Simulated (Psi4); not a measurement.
Run report: BSiH₄O₂F, single-point calculation

- system: BSiH₄O₂F
- method: PBE/aug-cc-pVDZ, RKS (Psi4 1.11)

The geometry comes from this level: PBE0-D4/def2-TZVP.

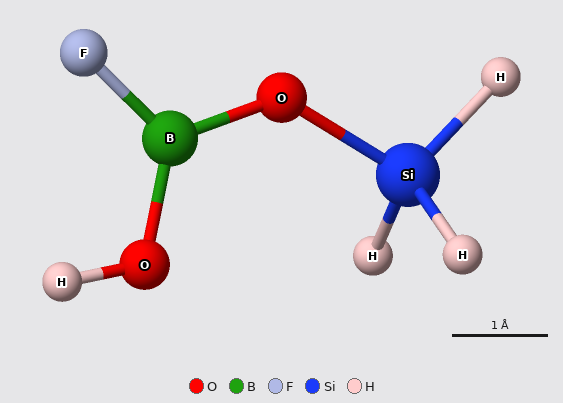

Figure 1. The input geometry (ball-and-stick view, seen at a tilt). Bond lengths as drawn: B–F 1.33 Å, B–O 1.35 to 1.36 Å, H–O 0.96 Å, H–Si 1.48 Å and O–Si 1.65 Å.

The input (calc.dat):
```
memory 1600 MB

molecule system {
  O     -3.05020694     1.05201053     0.74455209
  B     -0.74719771     2.18660210     0.66650640
  F     -0.52402105     4.63134079     1.24325082
  O      1.33962685     0.88231313     0.01171630
  Si     1.76538215    -2.10685566    -0.80313360
  H     -4.38888892     2.17299607     1.23606986
  H      4.50113866    -2.40732211    -1.30561178
  H      0.29196269    -2.69777302    -3.11389071
  H      0.97925608    -3.80023924     1.28841527
  units bohr
  symmetry c1
}

set globals {
  basis aug-cc-pVDZ
  puream true
  scf_type direct
  dft_radial_points 99
  dft_spherical_points 590
  ints_tolerance 1e-05
  maxiter 60
}

E, wfn = energy("pbe", return_wfn=True)
```

Launched with:
```bash
psi4 -i calc.dat -o calc.out -n 1
```

What the program printed:
```
Psi4 1.11 release

   => Loading Basis Set <=

    Name: AUG-CC-PVDZ
    Role: ORBITAL
    Keyword: BASIS

         ---------------------------------------------------------
                                   SCF
                              RKS Reference
                        1 Threads,   1525 MiB Core
         ---------------------------------------------------------

  ==> Geometry <==

    Molecular point group: c1
    Full point group: C1

    Geometry (in Bohr), charge = 0, multiplicity = 1:

       Center              X                  Y                   Z               Mass
    ------------   -----------------  -----------------  -----------------  -----------------
         O           -3.105969344859     0.230018103157     0.545894639813    15.994914619570
         B           -0.802960114859     1.364609673157     0.467848949813    11.009305360000
         F           -0.579783454859     3.809348363157     1.044593369813    18.998403162730
         O            1.283864445141     0.060320703157    -0.186941150187    15.994914619570
         SI           1.709619745141    -2.928848086843    -1.001791050187    27.976926534650
         H           -4.444651324859     1.351003643157     1.037412409813     1.007825032230
         H            4.445376255141    -3.229314536843    -1.504269230187     1.007825032230
         H            0.236200285141    -3.519765446843    -3.312548160187     1.007825032230
         H            0.923493675141    -4.622231666843     1.089757819813     1.007825032230

  Running in c1 symmetry.

  Rotational constants: A =      0.30896  B =      0.07639  C =      0.06260 [cm^-1]
  Rotational constants: A =   9262.27949  B =   2290.13969  C =   1876.68572 [MHz]
  Nuclear repulsion =  222.106224998276275

  Charge       = 0
  Multiplicity = 1
  Electrons    = 48
  Nalpha       = 24
  Nbeta        = 24

  ==> Algorithm <==

  SCF Algorithm Type is DIRECT.
  DIIS enabled.
  MOM disabled.
  Fractional occupation disabled.
  Guess Type is SAD.
  Energy threshold   = 1.00e-06
  Density threshold  = 1.00e-06
  Integral threshold = 1.00e-05

  ==> Primary Basis <==

  Basis Set: AUG-CC-PVDZ
    Blend: AUG-CC-PVDZ
    Number of shells: 67
    Number of basis functions: 155
    Number of Cartesian functions: 165
    Spherical Harmonics?: true
    Max angular momentum: 2

  ==> DFT Potential <==

   => LibXC <=

    Version 7.1.2

   => Composite Functional: PBE <=

    PBE GGA Exchange-Correlation Functional

    Deriv               =              1
    GGA                 =           TRUE
    Meta                =          FALSE

    Exchange Hybrid     =          FALSE
    MP2 Hybrid          =          FALSE

   => Exchange Functionals <=

    1.0000     XC_GGA_X_PBE

   => Correlation Functionals <=

    1.0000     XC_GGA_C_PBE

   => LibXC Density Thresholds  <==

    XC_GGA_C_PBE:  1.00E-12
    XC_GGA_X_PBE:  1.00E-15

   => Molecular Quadrature <=

    Radial Scheme          =       TREUTLER
    Pruning Scheme         =           NONE
    Nuclear Scheme         =       TREUTLER

    Blocking Scheme        =         OCTREE
    BS radius alpha        =              1
    Pruning alpha          =              1
    Radial Points          =             99
    Spherical Points       =            590
    Total Points           =         503369
    Total Blocks           =           3595
    Max Points             =            256
    Max Functions          =            155
    Weights Tolerance      =       1.00E-15

   => Loading Basis Set <=

    Name: (AUG-CC-PVDZ AUX)
    Role: JKFIT
    Keyword: DF_BASIS_SCF

  Starting with a DF guess...

  ==> Integral Setup <==

  DFHelper Memory: AOs need 0.108 GiB; user supplied 0.108 GiB.
  SCF_SUBTYPE=INCORE selected. In-core MEM_DF algorithm will be used.
  Using in-core AOs.

  ==> MemDFJK: Density-Fitted J/K Matrices <==

    J tasked:                   Yes
    K tasked:                    No
    wK tasked:                   No
    Memory [MiB]:               110
    Algorithm:                 Core
    Schwarz Cutoff:           1E-05
    Mask sparsity (%):       5.3944
    Fitting Condition:        1E-10

   => Auxiliary Basis Set <=

  Basis Set: (AUG-CC-PVDZ AUX)
    Blend: AUG-CC-PVDZ-JKFIT
    Number of shells: 200
    Number of basis functions: 600
    Number of Cartesian functions: 694
    Spherical Harmonics?: true
    Max angular momentum: 3

  Cached 50.0% of DFT collocation blocks in 0.969 [GiB].

  Minimum eigenvalue in the overlap matrix is 1.4211626230E-04.
  Reciprocal condition number of the overlap matrix is 1.4493341107E-05.
    Using symmetric orthogonalization.

  ==> Pre-Iterations <==

  SCF Guess: Superposition of Atomic Densities via on-the-fly atomic UHF (no occupation information).

   -------------------------
    Irrep   Nso     Nmo
   -------------------------
     A        155     155
   -------------------------
    Total     155     155
   -------------------------

  ==> Iterations <==

                           Total Energy        Delta E     RMS |[F,P]|

   @DF-RKS iter SAD:  -566.16549744496047   -5.66165e+02   0.00000e+00
   @DF-RKS iter   1:  -566.36593277367774   -2.00435e-01   6.90468e-03 ADIIS/DIIS
   @DF-RKS iter   2:  -564.60437435896472    1.76156e+00   1.45024e-02 ADIIS/DIIS
   @DF-RKS iter   3:  -566.78920686775223   -2.18483e+00   1.59094e-03 ADIIS/DIIS
   @DF-RKS iter   4:  -566.79580019141724   -6.59332e-03   1.47601e-03 ADIIS/DIIS
   @DF-RKS iter   5:  -566.81299784283249   -1.71977e-02   2.10478e-04 ADIIS/DIIS
   @DF-RKS iter   6:  -566.81340290824437   -4.05065e-04   1.08749e-04 ADIIS/DIIS
   @DF-RKS iter   7:  -566.81350454166238   -1.01633e-04   2.36609e-05 DIIS
   @DF-RKS iter   8:  -566.81351049907096   -5.95741e-06   4.73968e-06 DIIS
   @DF-RKS iter   9:  -566.81351076129044   -2.62219e-07   9.06648e-07 DIIS

  DF guess converged.

  ==> DirectJK: Integral-Direct J/K Matrices <==

    J tasked:                  Yes
    K tasked:                   No
    wK tasked:                  No
    Integrals threads:           1
    Screening Type:           CSAM
    Screening Cutoff:        1E-05
    Incremental Fock:           No

   @RKS iter  10:  -566.81349594699702   -5.66813e+02   1.86594e-04 ADIIS/DIIS
   @RKS iter  11:  -566.81369787858193   -2.01932e-04   6.25296e-06 DIIS
   @RKS iter  12:  -566.81369822791851   -3.49337e-07   2.23369e-06 DIIS
   @RKS iter  13:  -566.81369816645724    6.14613e-08   3.47015e-06 DIIS
   @RKS iter  14:  -566.81369827182891   -1.05372e-07   3.34625e-07 DIIS
  Energy and wave function converged.

  ==> Post-Iterations <==

   Electrons on quadrature grid:
      Ntotal   =   47.9999986490 ; deviation = -1.351e-06

    Orbital Energies [Eh]
    ---------------------

    Doubly Occupied:

       1A    -65.463338     2A    -24.286845     3A    -18.802619
       4A    -18.788129     5A     -6.606962     6A     -5.091473
       7A     -3.505259     8A     -3.501537     9A     -3.501487
      10A     -1.118062    11A     -0.969028    12A     -0.937966
      13A     -0.554513    14A     -0.522066    15A     -0.481350
      16A     -0.432937    17A     -0.417920    18A     -0.382386
      19A     -0.356884    20A     -0.350700    21A     -0.328396
      22A     -0.317482    23A     -0.291689    24A     -0.285126

    Virtual:

      25A     -0.040736    26A     -0.016176    27A     -0.006458
      28A      0.004967    29A      0.015058    30A      0.016500
      31A      0.024288    32A      0.033753    33A      0.040512
      34A      0.043104    35A      0.053191    36A      0.055545
      37A      0.070652    38A      0.084345    39A      0.091644
      40A      0.095853    41A      0.108306    42A      0.123589
      43A      0.126368    44A      0.140777    45A      0.148607
      46A      0.155975    47A      0.159362    48A      0.168636
      49A      0.171997    50A      0.191612    51A      0.214313
      52A      0.215576    53A      0.218273    54A      0.242411
      55A      0.244592    56A      0.246064    57A      0.260652
      58A      0.268484    59A      0.289129    60A      0.295511
      61A      0.321133    62A      0.332634    63A      0.351371
      64A      0.357503    65A      0.370739    66A      0.375501
      67A      0.377595    68A      0.385625    69A      0.391397
      70A      0.403385    71A      0.409028    72A      0.433316
      73A      0.442331    74A      0.454515    75A      0.462275
      76A      0.483565    77A      0.483923    78A      0.502778
      79A      0.531965    80A      0.546799    81A      0.553879
      82A      0.557501    83A      0.561298    84A      0.585013
      85A      0.603802    86A      0.631166    87A      0.661932
      88A      0.739470    89A      0.755705    90A      0.757679
      91A      0.785263    92A      0.799577    93A      0.805298
      94A      0.836296    95A      0.896591    96A      0.923997
      97A      0.934943    98A      0.968624    99A      0.997056
     100A      1.000370   101A      1.068888   102A      1.083425
     103A      1.110551   104A      1.136514   105A      1.141193
     106A      1.151845   107A      1.206229   108A      1.226220
     109A      1.273163   110A      1.302991   111A      1.338685
     112A      1.343754   113A      1.391088   114A      1.417851
     115A      1.449702   116A      1.484133   117A      1.504837
     118A      1.546126   119A      1.599180   120A      1.620542
     121A      1.674028   122A      1.675124   123A      1.711725
     124A      1.734405   125A      1.809957   126A      1.815327
     127A      1.844186   128A      1.894724   129A      1.908818
     130A      1.996807   131A      2.007442   132A      2.049793
     133A      2.124308   134A      2.156207   135A      2.235679
     136A      2.295269   137A      2.560968   138A      2.635805
     139A      2.795154   140A      3.149460   141A      3.174119
     142A      3.224982   143A      3.226317   144A      3.256342
     145A      3.274224   146A      3.387487   147A      3.426302
     148A      3.519135   149A      3.762111   150A      3.965687
     151A      4.377248   152A      4.425971   153A      4.457395
     154A      4.536529   155A      4.616417

    Final Occupation by Irrep:
              A
    DOCC [    24 ]
    NA   [    24 ]
    NB   [    24 ]

  @RKS Final Energy:  -566.81369827182891

   => Energetics <=

    Nuclear Repulsion Energy =            222.1062249982762751
    One-Electron Energy =               -1224.9795946215349431
    Two-Electron Energy =                 489.8309120482238086
    DFT Exchange-Correlation Energy =     -53.7712406967940666
    Empirical Dispersion Energy =           0.0000000000000000
    VV10 Nonlocal Energy =                  0.0000000000000000
    Total Energy =                       -566.8136982718289119

Computation Completed

Properties will be evaluated at   0.000000,   0.000000,   0.000000 [a0]

Properties computed using the SCF density matrix

 Multipole Moments:

 ------------------------------------------------------------------------------------
     Multipole            Electronic (a.u.)      Nuclear  (a.u.)        Total (a.u.)
 ------------------------------------------------------------------------------------

 L = 1.  Multiply by 2.5417464519 to convert [e a0] to [Debye]
 Dipole X            :         -1.7183909            1.2854045           -0.4329865
 Dipole Y            :          7.3846804           -7.5942871           -0.2096067
 Dipole Z            :          2.1183754           -2.1025089            0.0158665
 Magnitude           :                                                    0.4813149

 ------------------------------------------------------------------------------------

	total time  =         51 seconds =       0.85 minutes

    Psi4 run time: 0:00:50.32
```

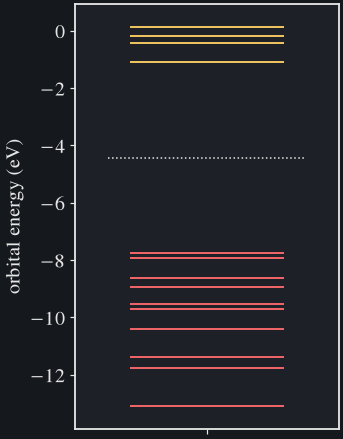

Figure 2. Orbital energies near the frontier; the dotted line parts filled from empty levels, and levels within 0.02 eV of each other stand side by side. Highest filled −7.76 eV, lowest empty −1.11 eV, 6.65 eV apart.

Key numbers:

| quantity | value |
| --- | --- |
| outcome | converged |
| total energy | −566.813698 hartree |
| basis functions | 155 |
| HOMO | −7.76 eV |
| LUMO | −1.11 eV |
| dipole moment | 1.22 D |
| hardware | 1 thread of Intel Xeon (Granite Rapids), 64 GiB of memory available, shared host |
| wall time | 52 s |
| peak memory | 1.4 GiB |

Notes:

Settings noted for this run: ints_tolerance set to 1e-05 (from 0.0001). These settings are looser than, or depart from, a standard set-up, so the numbers are not reference values for this system.
